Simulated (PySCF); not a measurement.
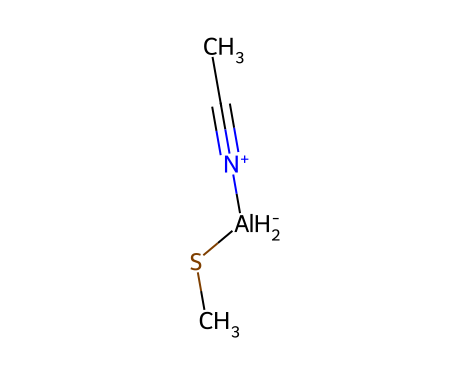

2D structure.

**Write the SMILES.**

CC#[N+][AlH2-][S]C

**What is the molecular formula?**

C3H8AlNS.

**An optimisation with GFN2-xTB gave a structure of which point group?**

C1. Other conformers may differ.

The parts below concern this one geometry. Atoms keep their numbers from picture to picture. The computed structure is the end point of a GFN2-xTB optimisation. No frequency run is at hand to confirm it as a minimum.

## Electronic properties

No frequency run is at hand to confirm it as a minimum. Method: B3LYP/pcJ-1, gas phase (PySCF 2.14.0).

**What is the dipole moment?**

6.97 D.

## Quadrupole coupling

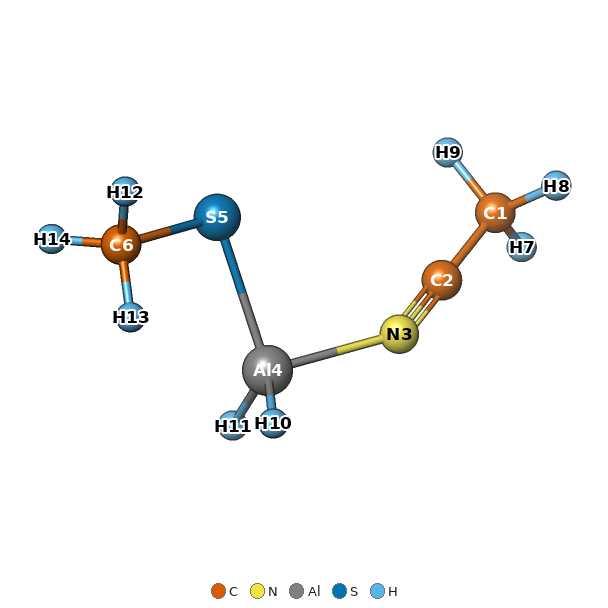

No frequency run is at hand to confirm it as a minimum. Electric field gradients from the ground-state density, B3LYP/pcJ-1 (PySCF 2.14.0), non-relativistic apart from any core potentials.

Give the largest field-gradient component, the quadrupole coupling constant and the asymmetry for 14N at N3 (Q = 20.44 mb), 27Al at Al4 (Q = 146.6 mb), 33S at S5 (Q = −67.81 mb), 2H at H7 (Q = 2.86 mb), 2H at H8 (Q = 2.86 mb), 2H at H9 (Q = 2.86 mb), 2H at H10 (Q = 2.86 mb).

```csv
atom,V_zz (a.u.),e²qQ/h (MHz),η
N3,−0.591,−2.84,0.08
Al4,0.854,29.4,0.68
S5,2.317,−36.9,0.67
H7,0.291,0.196,0.06
H8,0.291,0.196,0.06
H9,0.288,0.194,0.06
H10,0.127,0.085,0.06
```

## Spin–spin coupling

No frequency run is at hand to confirm it as a minimum. Method: B3LYP/pcJ-1 indirect spin-spin coupling, non-relativistic, gas phase (PySCF 2.14.0). Isotopes: 27Al, 13C, 1H, 15N, 33S.

Give the spin–spin coupling constants of these pairs, with the number of bonds between them: N3/Al4, C1/N3, N3/H10, N3/H11, N3/S5, N3/H7, N3/H8, N3/C6, N3/H9.

```json
{"pair": "N3, Al4", "bonds apart": "1", "J (Hz)": "6.9"}
{"pair": "C1, N3", "bonds apart": "2", "J (Hz)": "1.4"}
{"pair": "N3, H10", "bonds apart": "2", "J (Hz)": "−5.3"}
{"pair": "N3, H11", "bonds apart": "2", "J (Hz)": "−8.4"}
{"pair": "N3, S5", "bonds apart": "2", "J (Hz)": "−1.7"}
{"pair": "N3, H7", "bonds apart": "3", "J (Hz)": "−2.3"}
{"pair": "N3, H8", "bonds apart": "3", "J (Hz)": "−2.1"}
{"pair": "N3, C6", "bonds apart": "3", "J (Hz)": "−1.0"}
{"pair": "N3, H9", "bonds apart": "3", "J (Hz)": "−2.9"}
```

The geometry is semi-empirical. Around Al such bond lengths and angles can be off by a tenth of an ångström or more and by several degrees, and values that hang on the shape move with them.

The B3LYP/pcJ-1 indirect spin-spin coupling run behind this (14 atoms in its input) took 55 s on one thread of Arm Neoverse V2, with a peak memory of 1 GiB. The host was shared, so the time is rough.
